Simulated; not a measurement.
A series of calculations on C$_{3}$H$_{10}$SeSi and related structures

**1. Relaxation**

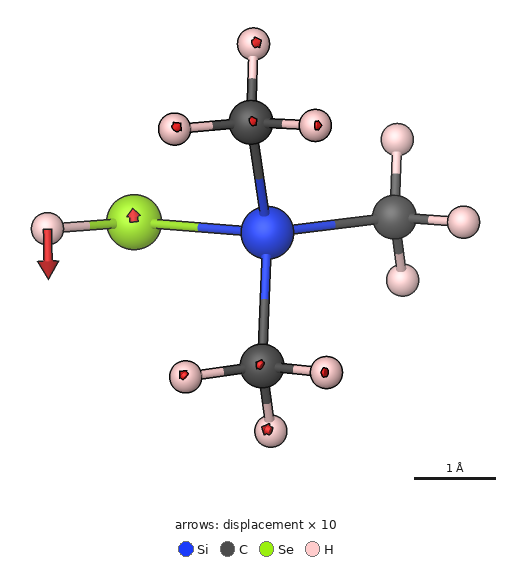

A relaxation of C$_{3}$H$_{10}$SeSi. The starting structure is drawn; red arrows show the displacements, magnified 10 times. The two geometries are superimposed by the best rigid fit.

Style: ball-and-stick. Shown at a tilt.

It is one of the separated products of a reaction.

The calculation used an electronic-structure code, RKS PBE0-D4/def2-TZVP. (force threshold 0.005 eV/Å; at most 200 steps)

**What did the optimiser do to the structure, and how much energy did it gain?**

After 5 geometry steps the energy has fallen by less than 0.0005 eV. Largest force component: 0.048 eV/Å at the start, 0.0013 eV/Å at the end. An H atom moves most after the best rigid fit: 0.065 Å. By element the largest moves are H 0.065 Å, Se 0.019 Å, C 0.011 Å, Si 0.007 Å. The run took about 18 s of wall time on a shared GPU.

**2. Relaxation**

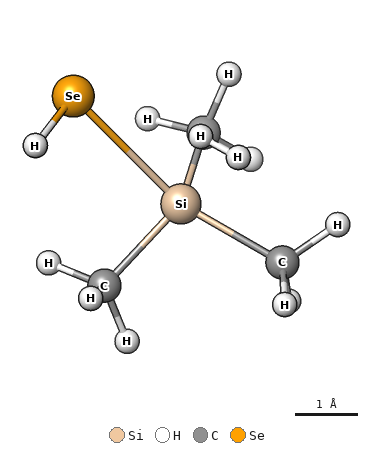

C$_{3}$H$_{12}$SeSi (started from a transition state, displaced along its imaginary mode), before the relaxation. A ball-and-stick model, seen at a tilt.

These are results of an electronic-structure code, RKS PBE0-D4/def2-TZVP, not measurements.

The input:
```yaml
crystal:
  periodic: [false, false, false]
  atoms:
    - {symbol: Si, position_ang: [-0.049031, 0.032182, 0.008235]}
    - {symbol: H, position_ang: [-0.597179, -1.519720, 1.190910]}
    - {symbol: C, position_ang: [0.537034, 1.405903, 1.148536]}
    - {symbol: C, position_ang: [1.446815, -1.165167, 0.047761]}
    - {symbol: C, position_ang: [-0.399402, 0.198273, -1.774551]}
    - {symbol: H, position_ang: [-1.120576, -1.036488, 1.162945]}
    - {symbol: Se, position_ang: [-2.474609, 0.742479, 0.634284]}
    - {symbol: H, position_ang: [0.232053, 1.196874, 2.188077]}
    - {symbol: H, position_ang: [1.660320, 1.494327, 1.149041]}
    - {symbol: H, position_ang: [0.091816, 2.355529, 0.855654]}
    - {symbol: H, position_ang: [1.816532, -1.429595, 1.041786]}
    - {symbol: H, position_ang: [1.267204, -2.119668, -0.493121]}
    - {symbol: H, position_ang: [2.281363, -0.663522, -0.469385]}
    - {symbol: H, position_ang: [0.501200, 0.129956, -2.376333]}
    - {symbol: H, position_ang: [-0.946525, 1.120423, -1.940039]}
    - {symbol: H, position_ang: [-1.068582, -0.644994, -2.034302]}
    - {symbol: H, position_ang: [-3.178532, -0.096794, -0.339399]}
basis:
  gaussian: {orbitals: def2-TZVP}
hamiltonian: {xc: pbe0, dispersion: d4}
relax: {f_tol: 0.005, max_steps: 200}
```

Command:
```bash
dft run in.yaml --threads 5 --pin off --events-out ev --progress --plain --max-ram 66560MiB --backend cuda --devices 0, --max-vram 37GiB
```

Question: Where does the relaxation end?

Answer: Over 53 accepted moves (58 points after the start) the energy falls by 49.5 kcal/mol. Largest force component: 2 eV/Å at the start, 0.0046 eV/Å at the end. The line search rejected the trial steps at points 12, 19, 35, 42, 44 of the run, counted from 0. The forces were under the threshold at step 17 (counted from 0), but the run went on from there. The atom that moves furthest after the best rigid fit is H2 (2.42 Å). By element the largest moves are H 2.42 Å, Se 0.98 Å, C 0.76 Å, Si 0.38 Å. Among the contacts that change: Si1–H2 2.027 → 4.215 Å, Si1–H6 1.904 → 3.711 Å, H6–Se7 2.297 → 3.261 Å, Si1–Se7 2.604 → 2.303 Å. Among the angles between lasting bonds that change: C4–Si1–Se7 153.2° → 109.8°, C5–Si1–Se7 91.8° → 109.9°, C3–Si1–Se7 86.9° → 104.3°. The run took about 200 s of wall time on a shared GPU.

The structure at the end:

```xyz
17

Si   -0.1298    0.1900   -0.3288
H    -0.3282   -1.3576    3.5865
C     0.5005    1.4859    0.8600
C     0.8532   -1.3928   -0.1889
C    -0.0971    0.8175   -2.0887
H    -0.8064   -1.2618    3.0191
Se   -2.3042   -0.1792    0.3327
H     0.4742    1.1224    1.8896
H     1.5356    1.7441    0.6185
H    -0.0959    2.3994    0.8036
H     0.8372   -1.7736    0.8340
H     0.4479   -2.1669   -0.8448
H     1.8949   -1.2200   -0.4767
H     0.9312    1.0209   -2.4035
H    -0.6755    1.7386   -2.1844
H    -0.5203    0.0811   -2.7759
H    -2.5175   -1.2478   -0.6522
```

After the run, drawn alike:

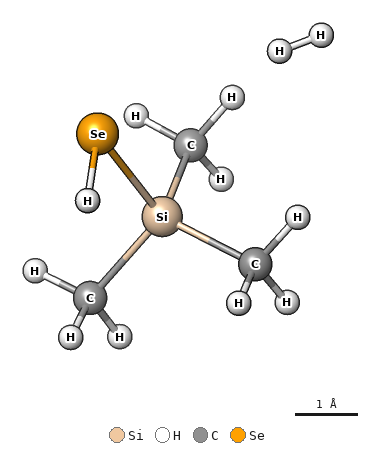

**3. Reaction**

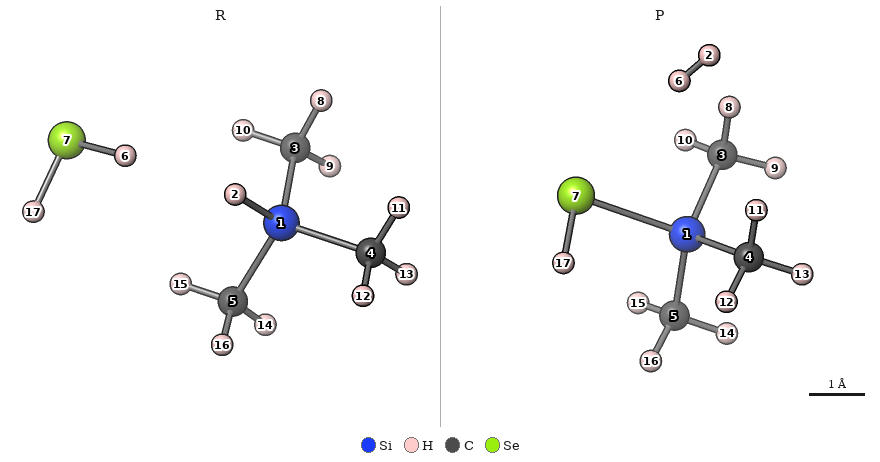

Reactant (R) and product (P) of one elementary step of C3H12SeSi. The picture is a ball-and-stick view, seen at a tilt.

Stationary points at PBE0-D4/def2-TZVP, single-point energies with CAM-B3LYP-D4, wB97M-V, r2SCAN0-D4, PBE0-D4, B2PLYP, SPW92 (LDA) (def2-TZVPP where no basis is named). The energies are electronic, without zero-point or thermal terms, and both ends are the minima reached downhill from the saddle, with any fragments still in contact.

R:
```xyz
17

Si    0.4063   -0.3463    0.1135
H    -0.6162   -1.1729    0.8328
C     0.6760    1.2330    1.0809
C     1.9890   -1.3426    0.0139
C    -0.2448    0.0380   -1.5987
H    -2.5937   -0.1379    1.0523
Se   -3.5657    0.9526    0.9000
H     1.0115    1.0234    2.0996
H     1.4353    1.8558    0.5995
H    -0.2465    1.8161    1.1392
H     2.3620   -1.5914    1.0105
H     1.8329   -2.2782   -0.5289
H     2.7699   -0.7800   -0.5055
H     0.4833    0.6237   -2.1670
H    -1.1688    0.6187   -1.5393
H    -0.4515   -0.8762   -2.1608
H    -4.0789    0.3642   -0.3420
```

P:
```xyz
17

Si   -0.1281    0.1854   -0.3321
H    -0.3480   -1.3108    3.6020
C     0.4918    1.4982    0.8434
C     0.8574   -1.3932   -0.1651
C    -0.0856    0.7896   -2.0999
H    -0.8228   -1.2237    3.0304
Se   -2.3059   -0.1800    0.3205
H     0.4597    1.1483    1.8775
H     1.5279    1.7555    0.6051
H    -0.1062    2.4096    0.7712
H     0.8358   -1.7606    0.8626
H     0.4579   -2.1768   -0.8132
H     1.9006   -1.2219   -0.4486
H     0.9442    0.9912   -2.4109
H    -0.6654    1.7081   -2.2114
H    -0.5028    0.0432   -2.7800
H    -2.5106   -1.2620   -0.6515
```

What is the transition state like, and how high is the barrier?

Counted by bonded pieces, R holds C₃H₁₀Si + H₂Se and P holds C₃H₁₀SeSi + H₂. From R over the saddle to P, bonds form: Si1–Se7 (4.25 → 2.79 → 2.30 Å), H2–H6 (2.24 → 0.88 → 0.75 Å). Bonds break: Si1–H2 (1.50 → 1.78 → 4.21 Å), H6–Se7 (1.47 → 1.98 → 3.26 Å). The saddle has one imaginary mode, 794i cm⁻¹. With CAM-B3LYP-D4 the barrier is 2.05 eV from R and 2.47 eV from P, and P lies 0.41 eV below R.

```tsv
level	barrier from R (eV)	barrier from P (eV)	P less R (eV)
CAM-B3LYP-D4	2.05	2.47	−0.41
wB97M-V	1.94	2.43	−0.49
r2SCAN0-D4	1.82	2.34	−0.52
PBE0-D4	1.75	2.27	−0.52
B2PLYP	2.02	2.47	−0.45
SPW92 (LDA)	1.33	1.79	−0.46
```

Saddle geometry:

```xyz
17

Si    0.0514   -0.0264    0.0679
H    -0.6110   -1.3809    1.0218
C     0.5501    1.3999    1.1516
C     1.5241   -1.2079    0.0434
C    -0.4117    0.1742   -1.7242
H    -1.3035   -0.8325    1.0408
Se   -2.5576    0.6766    0.7439
H     0.2532    1.2073    2.1863
H     1.6354    1.5306    1.1317
H     0.0566    2.3184    0.8315
H     1.8675   -1.4639    1.0490
H     1.2990   -2.1371   -0.4880
H     2.3564   -0.7225   -0.4804
H     0.4906    0.1411   -2.3428
H    -0.9547    1.1045   -1.8860
H    -1.0592   -0.6487   -2.0377
H    -3.1866   -0.1325   -0.3087
```

The saddle point in the same view, with dashed sticks for the bonds that form or break:

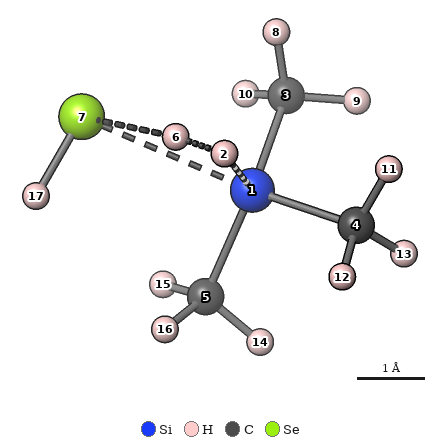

Limits of the set-up: the start holds two separate molecules, 2.2 Å apart at their closest, whose relative position is a soft coordinate.

**4. Reaction**

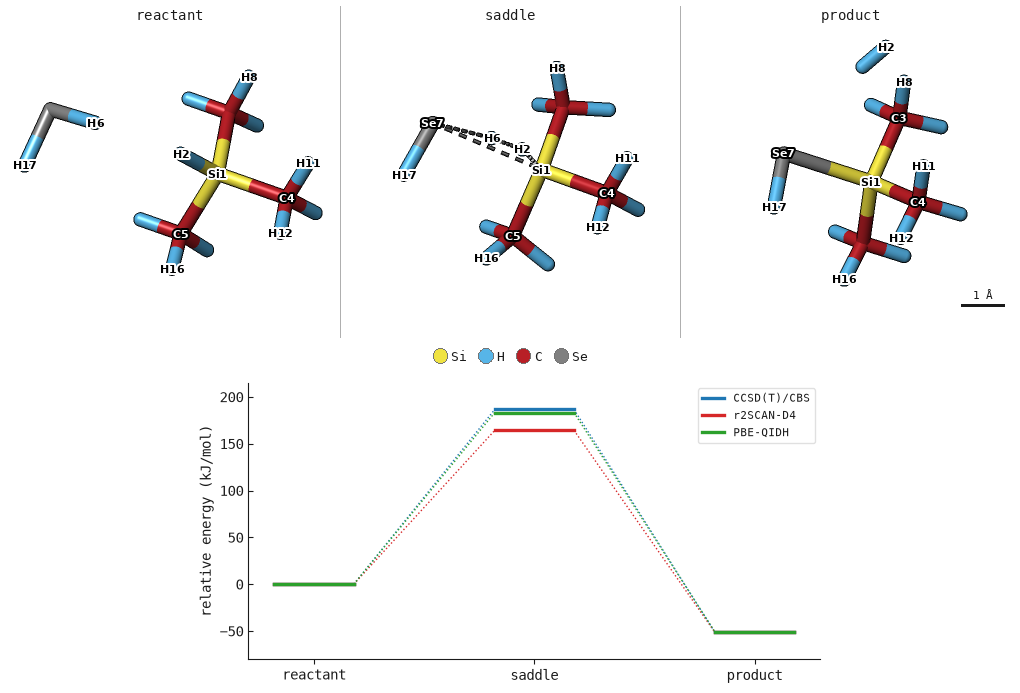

A reaction step of C$_{3}$H$_{12}$SeSi, with its energy diagram. The picture is a stick view, seen at a tilt. Dashed sticks mark bonds that form or break.

Stationary points at PBE0-D4/def2-TZVP, single-point energies with CCSD(T)/CBS, r2SCAN-D4, PBE-QIDH (def2-TZVPP where no basis is named). The energies are electronic, without zero-point or thermal terms, and both ends are the minima reached downhill from the saddle, with any fragments still in contact. CCSD(T)/CBS stands for a frozen-core estimate: MP2 correlation extrapolated from def2-TZVPP and def2-QZVPP, CCSD(T) minus MP2 from the smaller set.

Question: Describe the step and its energetics.

Answer: Counted by bonded pieces, the reactant holds C₃H₁₀Si + H₂Se and the product holds C₃H₁₀SeSi + H₂. From the reactant over the saddle to the product, bonds form: Se–Si (4.25 → 2.79 → 2.30 Å), H–H (2.24 → 0.88 → 0.75 Å). Bonds break: H–Si (1.50 → 1.78 → 4.21 Å), H–Se (1.47 → 1.98 → 3.26 Å). The saddle has one imaginary mode, 794i cm⁻¹. With CCSD(T)/CBS the barrier is 186.5 kJ/mol from the reactant and 237.9 kJ/mol from the product, and the product lies 51.4 kJ/mol below the reactant.

| level | barrier from the reactant (kJ/mol) | barrier from the product (kJ/mol) | the product less the reactant (kJ/mol) |
| --- | --- | --- | --- |
| CCSD(T)/CBS | 186.5 | 237.9 | −51.4 |
| r2SCAN-D4 | 164.2 | 215.7 | −51.5 |
| PBE-QIDH | 183.1 | 234.1 | −51.0 |

Against CCSD(T)/CBS, PBE-QIDH comes closest on the barrier from the reactant (−3.4 kJ/mol) and r2SCAN-D4 misses most (−22.3 kJ/mol).

Limits of the set-up: the start holds two separate molecules, 2.2 Å apart at their closest, whose relative position is a soft coordinate.

Hardware for the timed runs behind this: one NVIDIA H100 GPU, with 5 threads of AMD EPYC 7R13. The hosts and some GPUs were shared, and the program was a development build.
